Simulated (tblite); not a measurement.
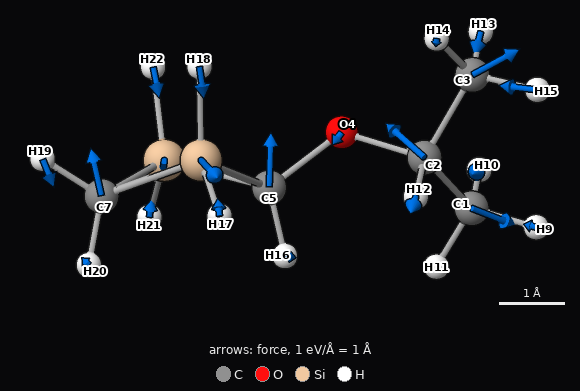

Starting geometry of C5H14OSi2 with the computed forces as blue arrows. A ball-and-stick model, seen from a free direction.

Computed with tblite, GFN2-xTB geometry optimisation, gas phase. 

What follows when this structure is relaxed?

Answer. It isn't relaxed: the largest force vector, on a Si atom, is 1.46 eV/Å. The final displacements have little in common with the starting forces (cosine between the two patterns 0.11). After 122 geometry steps the energy has fallen by 0.353 eV. The largest move after the best rigid fit is that of an H atom, 1.28 Å. By element the largest moves are H 1.28 Å, Si 0.58 Å, C 0.44 Å, O 0.17 Å. Near-neighbour distances that change, for instance: H–Si 1.488 → 1.463 Å, C–H 1.111 → 1.087 Å, C–Si 1.916 → 1.939 Å, C–H 1.085 → 1.105 Å. Bond angles that change, for instance: Si–C–Si 84.0° → 92.3°, Si–C–Si 85.3° → 93.2°, O–C–Si 115.4° → 110.6°. Among other motions, torsion angles change about C–Si by about 25°, C–Si by about 25°, C–Si by about 25°. The run took 1.9 s on 1 thread of Arm Neoverse N1, on a shared host.
